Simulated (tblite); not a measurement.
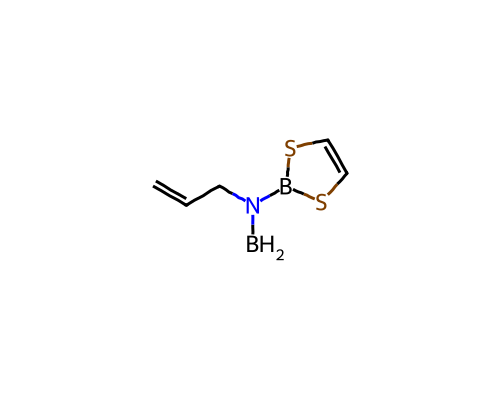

Source: calculation with tblite.

2D structure.

Q: Transcribe the drawing into SMILES.

A: BN(CC=C)B1SC=CS1

Q: What is the molecular formula?

A: C5H9B2NS2.

Q: An optimisation with GFN2-xTB gave a structure of which point group?

A: C1. Other conformers may differ.

Run time: the GFN2-xTB harmonic vibrations run behind this (19 atoms in its input) took 1.6 s of wall time on one thread of Arm Neoverse N1, with a peak memory of 0.18 GiB. The host was shared with other jobs, which can slow a run.
